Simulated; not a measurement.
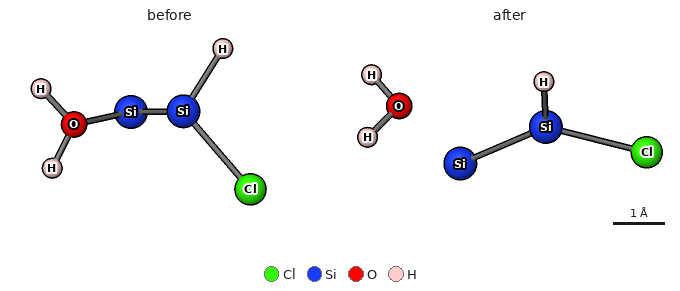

The structure of Si₂H₃OCl before (left) and after (right) a relaxation, at one scale.

The picture is a ball-and-stick view, seen face on.

It is one of the separated reactants of a reaction.

Level of theory: RKS PBE-D4/def2-SVP. Settings: force threshold 0.03 eV/Å; at most 250 steps.

**Summarise the run.**

Over 16 accepted moves (18 points after the start) the energy falls by 206.4 kcal/mol. The largest force component goes from 22 to 0.003 eV/Å. The line search rejected the trial steps at points 12, 14 of the run. The forces were under the threshold at step 13, but the run went on from there. The largest move after the best rigid fit is that of the Cl atom, 1.46 Å. Largest moves by element: Cl 1.46 Å, H 1.18 Å, Si 1.05 Å, O 0.47 Å. Some distances before and after: O–Si 2.187 → 2.943 Å, Si–Si 1.676 → 2.225 Å, O–Si 1.705 → 2.166 Å, Cl–Si 2.041 → 2.097 Å. Among the angles between lasting bonds that change: Si–Si–H 114.4° → 128.6°, Cl–Si–Si 114.5° → 123.4°, H–O–H 110.8° → 105.9°. Cost: 29 s on 2 threads of Arm Neoverse V2, on a shared host.
